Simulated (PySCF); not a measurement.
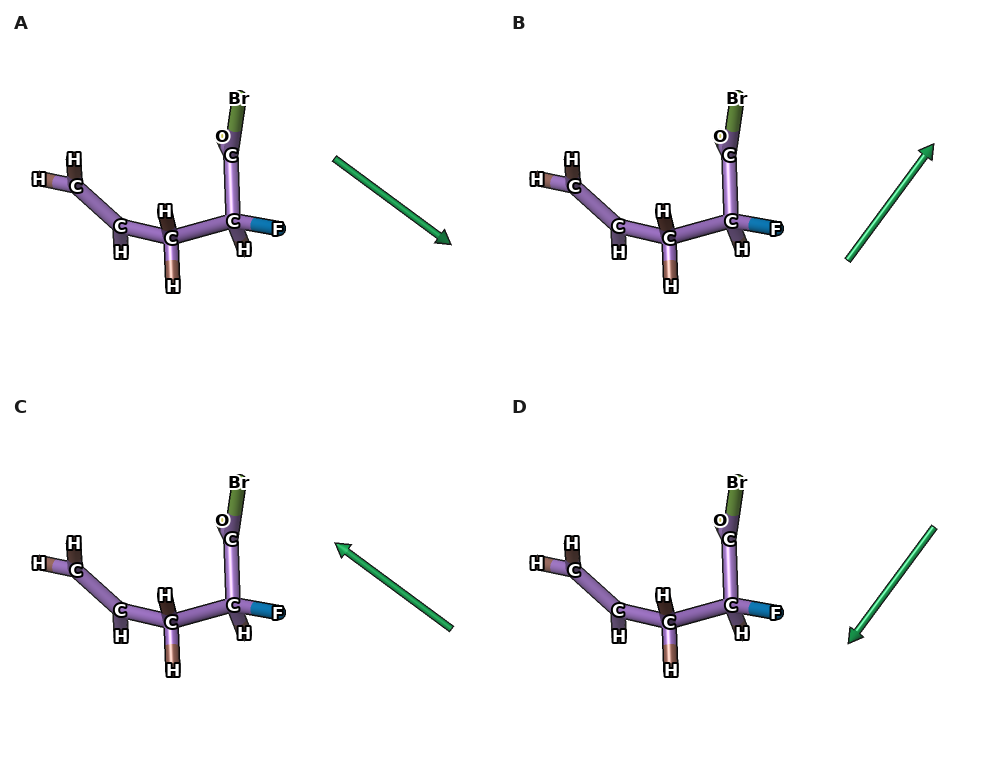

The same molecule four times, each with an arrow. The geometry was computed by an optimisation with GFN2-xTB. No frequency run is at hand to confirm it as a minimum. Properties computed with B3LYP/def2-SVPD, gas phase (PySCF 2.14.0).

Question: Which arrow points along the dipole moment, from the negative to the positive end?

Answer: D. The dipole moment is 2.55 D.

The geometry is semi-empirical. Around Br such bond lengths and angles can be off by a tenth of an ångström or more and by several degrees, and values that hang on the shape move with them.

Cost: the TDDFT B3LYP/def2-SVPD run behind this (14 atoms in its input) took 2.3 min on one thread (processor not recorded).
